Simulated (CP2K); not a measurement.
# NEXAFS of 4-acetylpyridine from linear-response TDDFT, part 3 of 3

Where do the core excitations of 4-acetylpyridine lie (C K edge), and which settings decide that?

CP2K 2026.2; core excitations of 4-acetylpyridine by linear-response TDDFT with core-valence separation.

So far. Step 4 (GW2X correction, C K edge): Against PBEh(45%) in aug-cc-pVDZ, the leading lines move by +6.40 eV (C1, to 290.81), +6.36 eV (C2, to 288.08), +5.57 eV (C4, to 286.51), +5.84 eV (C5, to 286.62) and +5.83 eV (C6, to 287.46). Step 6 (Full TDDFT, C K edge): Against PBEh(45%) in aug-cc-pVDZ, the leading lines move by 0.00 eV (C1, to 284.41), 0.00 eV (C2, to 281.72), 0.00 eV (C4, to 280.94), -0.01 eV (C5, to 280.77) and 0.00 eV (C6, to 281.63).

## 7. Another input, C K edge

Level of this step: core excitations by linear-response TDDFT with core-valence separation, all-electron GAPW, PBEh(45%) (CP2K).

In this try the input is made faulty on purpose, to show what that does.

run.inp reads:

```
&GLOBAL
  PROJECT mol
  RUN_TYPE ENERGY
  PRINT_LEVEL LOW
  PREFERRED_DIAG_LIBRARY SCALAPACK
&END GLOBAL
&FORCE_EVAL
  &DFT
    BASIS_SET_FILE_NAME EMSL_BASIS_SETS
    POTENTIAL_FILE_NAME POTENTIAL
    AUTO_BASIS RI_XAS MEDIUM
    CHARGE 0
    &MGRID
      CUTOFF 300
      REL_CUTOFF 50
      NGRIDS 5
    &END MGRID
    &QS
      METHOD GAPW
    &END QS
    &POISSON
      PERIODIC NONE
      PSOLVER WAVELET
    &END POISSON
    &SCF
      SCF_GUESS ATOMIC
      EPS_SCF 1.0E-07
      MAX_SCF 3
    &END SCF
    &XC
      &XC_FUNCTIONAL
        &HYB_GGA_XC_PBEH
          _BETA 0.45
        &END HYB_GGA_XC_PBEH
      &END XC_FUNCTIONAL
      &HF
        FRACTION 0.45
        &MEMORY
          MAX_MEMORY 4800
        &END MEMORY
      &END HF
    &END XC
    &XAS_TDP
      &DONOR_STATES
        DEFINE_EXCITED BY_INDEX
        ATOM_LIST 1 2 4 5 6
        STATE_TYPES 1s 1s 1s 1s 1s
        N_SEARCH 9
        LOCALIZE
      &END DONOR_STATES
      TAMM_DANCOFF T
      N_EXCITED 30
      GRID C 150 200
      &KERNEL
        RI_REGION 3
        &XC_FUNCTIONAL
          &HYB_GGA_XC_PBEH
            _BETA 0.45
          &END HYB_GGA_XC_PBEH
        &END XC_FUNCTIONAL
        &EXACT_EXCHANGE
          FRACTION 0.45
        &END EXACT_EXCHANGE
      &END KERNEL
    &END XAS_TDP
    &LOCALIZE
    &END LOCALIZE
  &END DFT
  &SUBSYS
    &CELL
      ABC 15 15 15
      PERIODIC NONE
    &END CELL
    &TOPOLOGY
      &CENTER_COORDINATES
      &END CENTER_COORDINATES
    &END TOPOLOGY
    &COORD
      C    -2.362884    0.668861   -0.580702
      C    -1.544379   -0.464413   -0.002506
      O    -2.073199   -1.509327    0.372590
      C    -0.053725   -0.288246    0.107097
      C     0.721953   -1.328517    0.636960
      C     2.100336   -1.151812    0.747515
      N     2.744808   -0.028820    0.373732
      C     1.993599    0.959289   -0.138998
      C     0.606845    0.881011   -0.292719
      H    -3.417725    0.380154   -0.594159
      H    -2.033157    0.908415   -1.602231
      H    -2.240142    1.583250    0.018339
      H     0.235429   -2.250463    0.952945
      H     2.727193   -1.946811    1.158602
      H     2.530579    1.862024   -0.440517
      H     0.064467    1.725404   -0.715947
    &END COORD
    &KIND C
      BASIS_SET aug-cc-pVDZ
      POTENTIAL ALL
    &END KIND
    &KIND O
      BASIS_SET aug-cc-pVDZ
      POTENTIAL ALL
    &END KIND
    &KIND N
      BASIS_SET aug-cc-pVDZ
      POTENTIAL ALL
    &END KIND
    &KIND H
      BASIS_SET aug-cc-pVDZ
      POTENTIAL ALL
    &END KIND
  &END SUBSYS
&END FORCE_EVAL
```

Launch:

```
> OMP_NUM_THREADS=2 cp2k.psmp -i run.inp -o run.out
```

Numbers of over 12 decimals in the logs are rounded to 6 here.

The program printed:

```text
[banner, memory and clock lines left out]
 [... set-up lines ...]
 [... banner ...]
 TOTAL NUMBERS AND MAXIMUM NUMBERS
  Total number of            - Atomic kinds:                                   4
                             - Atoms:                                         16
                             - Shell sets:                                   107
                             - Shells:                                       116
                             - Primitive Cartesian functions:                202
                             - Cartesian basis functions:                    288
                             - Spherical basis functions:                    270
  Maximum angular momentum of the orbital basis functions:                     2
 SCF PARAMETERS         Density guess:                                    ATOMIC
                        max_scf:                                               3
                        max_scf_history:                                       0
                        max_diis:                                              4
                        eps_scf:                                        1.00E-07
                        eps_scf_history:                                0.00E+00
                        eps_diis:                                       1.00E-01
                        eps_eigval:                                     1.00E-05
                        level_shift [a.u.]:                             0.000000
                        Mixing method:                           DIRECT_P_MIXING
                        No outer SCF
 Extrapolation method: initial_guess
 Number of electrons:                                                         64
 Number of occupied orbitals:                                                 32
 Number of molecular orbitals:                                                32
 Number of orbital functions:                                                270
 Number of independent orbital functions:                                    270
 SCF WAVEFUNCTION OPTIMIZATION
  Step     Update method      Time    Convergence         Total energy    Change
     1 P_Mix/Diag. 0.40E+00   48.3     4.01081994      -403.2307975648 -4.03E+02
     2 P_Mix/Diag. 0.40E+00    7.4     1.59494585      -401.8227201937  1.41E+00
     3 P_Mix/Diag. 0.40E+00    7.4     0.80463335      -401.1850927860  6.38E-01
  Leaving inner SCF loop after reaching     3 steps.
  Electronic density on regular grids:        -47.3256495829       16.6743504171
  Core density on regular grids:               64.0000000000       -0.0000000000
  Hard and soft densities (Lebedev):         -393.0050556267     -376.3307047570
  Total Rho_soft + Rho1_hard - Rho1_soft      -64.0000004526
  Total charge density (r-space):              -0.0000004526
  Total Rho_soft + Rho0_soft (g-space):        -0.0000005525
  Overlap energy of the core charge distribution:               1.21944e-05
  Self energy of the core charge distribution:               -334.372241
  Core Hamiltonian energy:                                    -63.651698
  Hartree energy:                                             125.703805
  Exchange-correlation energy:                                -12.511477
  Hartree-Fock Exchange energy:                               -23.934528
  GAPW| Exc from hard and soft atomic rho1:                   -18.830572
  GAPW| local Eh = 1 center integrals:                        -73.588394
  Total energy:                                              -401.185093
 *******************************************************************************
 *   ___                                                                       *
 *  /   \                                                                      *
 * [ABORT]                                                                     *
 *  \___/     SCF run NOT converged. To continue the calculation regardless,   *
 *    |             please set the keyword IGNORE_CONVERGENCE_FAILURE.         *
 *  O/|                                                                        *
 * /| |                                                                        *
 * / \                                                            qs_scf.F:702 *
 *******************************************************************************
```

Run time: 67 s. Hardware: 2 threads of Arm Neoverse V1, shared host; peak memory 3.9 GiB.

No converged result was reached; the numbers in the log don't describe the system.

The fault put into the input: the SCF is cut at three steps.

## 8. The C K edge level by level

| level | exact exchange (%) | C1 (eV) | C2 (eV) | C4 (eV) | C5 (eV) | C6 (eV) |
| --- | --- | --- | --- | --- | --- | --- |
| PBEh(45%) | 45 | 284.41* | 281.72 | 280.94 | 280.78 | 281.63 |
| PBEh(45%) + GW2X | 45 | 290.81* | 288.08 | 286.51 | 286.62 | 287.46 |

Leading lines; a star marks one with a weaker line over the strength cut below it.

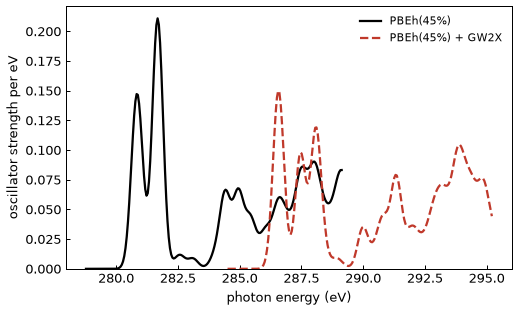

The spectrum at each level.

## 9. Outcome

```yaml
c_1s_ionisation_energy_pbeh_45_gw2x: C1 292.78, C2 295.38, C4 292.68, C5 292.48 and C6 293.14 eV
c_k_edge_leading_lines_pbeh_45_gw2x: C1 290.81 eV, C2 288.08 eV, C4 286.51 eV, C5 286.62 eV and C6 287.46 eV
```

At PBEh(45%) + GW2X the leading lines run from C4 (bonded to 3 C) to C1 (bonded to C and 3 H) over 4.30 eV. Lines are vertical, at one geometry, with no vibrational structure. GW2X ionisation energies and lines can be off by 1 to 2 eV either way, and a good line position may hide errors that cancel. Atoms with the same bonds but other surroundings in this conformer are left out. These values hold no scalar relativity, about 0.1 eV for C 1s. Rydberg lines, and the discretised continuum above threshold, depend on the basis and the box.

[Banner, clock and machine lines of the logs are left out without a mark of their own.]

[Logs are printed without paths, hosts, clocks, repeated set-up lines and the standing remarks that a program may print on its own settings, such as how far it seeks lower states.]

[Hosts, paths, dates, database ids (printed as entryN), source tags and the programs' standing remarks are cut or masked in the printed files.]
